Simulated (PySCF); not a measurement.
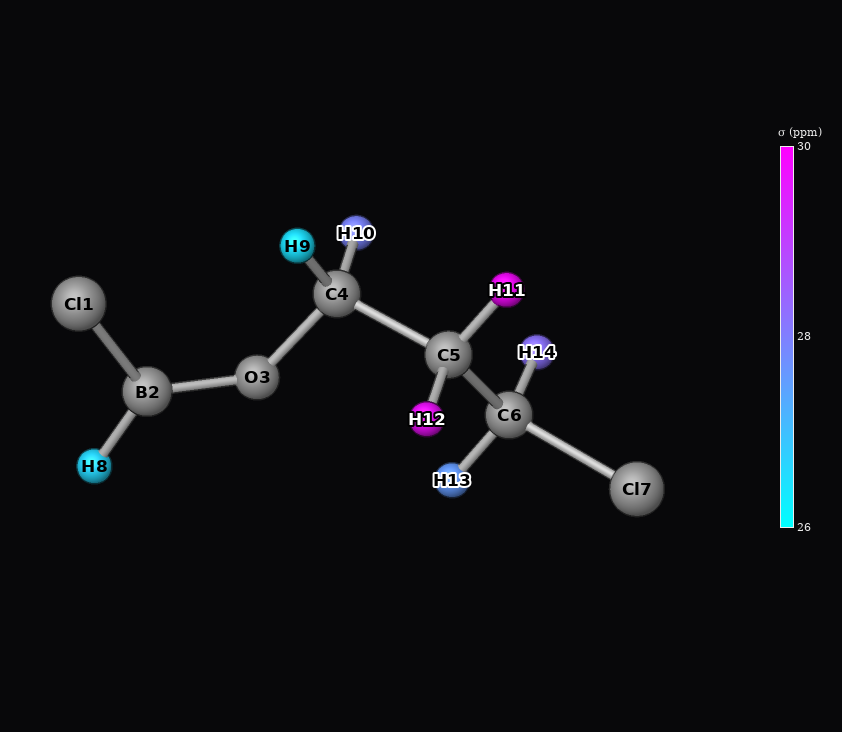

Atoms are coloured by their isotropic NMR shieldings (H only, the others grey). Computed geometry: GFN2-xTB optimisation. No frequency run is at hand to confirm it as a minimum. Level of theory: GIAO PBE0/pcSseg-1 NMR shielding, non-relativistic, gas phase (PySCF 2.14.0).

Give the isotropic NMR shieldings of the H atoms atom by atom.

```
atom  σ (ppm)
  H8    26.59
  H9    26.46
 H10    27.93
 H11    29.87
 H12    29.75
 H13    27.57
 H14    28.20
```

The geometry is semi-empirical. Around B such bond lengths and angles can be off by a tenth of an ångström or more and by several degrees, and values that hang on the shape move with them.

Cost: the PBE0/pcSseg-1 NMR shielding run behind this (14 atoms in its input) took 26 s of wall time on one thread of Intel Xeon Platinum 8488C, with a peak memory of 0.77 GiB. The host was shared with other jobs.
